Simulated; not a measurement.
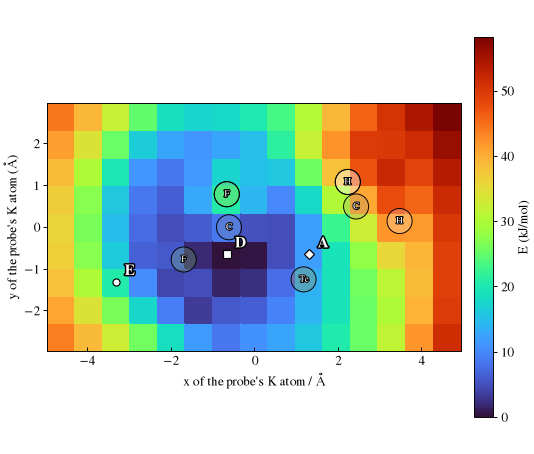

C₂H₃F₃Te (SMILES C[Te]C(F)(F)F) with the probe K+. The probe is moved over a plane parallel to the molecule's main plane, 3.37 Å above it. The first coordinate is: x of the probe's K atom; the second: y of the probe's K atom. Nothing is relaxed (molecule and probe rigid). The scan uses a 15 × 9 grid. Points are written as (first, second). Energies are in kJ/mol, from the lowest grid point. Energies and slopes of some neighbouring points disagree (a jump in structure or state, or too coarse a mesh). The calculation used RKS PBE0-D4/def2-SVP.

The picture shows one coloured cell a grid point, labelled circles for the molecule's atoms, projected on the plane, lettered points.

Is E the lowest point of the computed grid?

No. E lies 20.5 kJ/mol above the lowest grid point, which is at (−0.66 Å, −0.66 Å) [nearest 1 F at 2.71 Å].

Rank the lettered points by energy, lowest first.

D (0.0 kJ/mol), A (12.0 kJ/mol), E (20.5 kJ/mol).

Timing: the run behind this (10 atoms in its input) took 48 min of wall time on one thread of Arm Neoverse N1. Launch command: `dft run input.yaml --threads 1 --pin off --max-ram 2560MiB --backend cpu --events-out ev --progress --plain --runs-dir out`. The host was shared, so the time is rough. The program was a development build.
